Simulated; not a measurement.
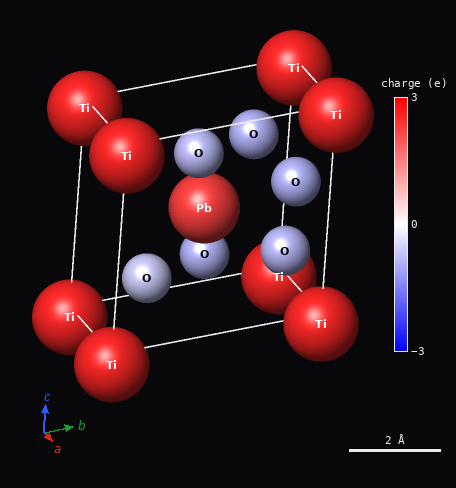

Structure drawing (spheres-only), viewed slightly off an axis. The edges of the cell (the run's own, in a reduced setting) are marked. The atoms of this TiPbO$_{6}$ cell are coloured by their Bader charge.

Setup: DFT, PAW plane waves, r2SCAN+U; E_cut = 500 eV, k-points about 0.31 Å⁻¹ apart, Methfessel-Paxton smearing of 0.21 eV, U_eff = 6.53 eV on Ti d, collinear spins. The state is ferromagnetic.

### Describe the charge distribution among the elements.

Most positive: Ti; most negative: O. Charges: about Ti +2.5 e; Pb +2.2 e; O -1.0 to -0.6 e.

It goes back to a generated cell, made by putting these elements into a known structure type (the compound may or may not exist in this form). Relaxation method: DFT, PAW plane waves, r2SCAN+U.

Cost: the run behind this (8 atoms in its input) took 52 min (wall time) on 2 threads of Arm Neoverse V1, with a peak memory of 1.1 GiB. The host was shared with other jobs. The program was a development build.
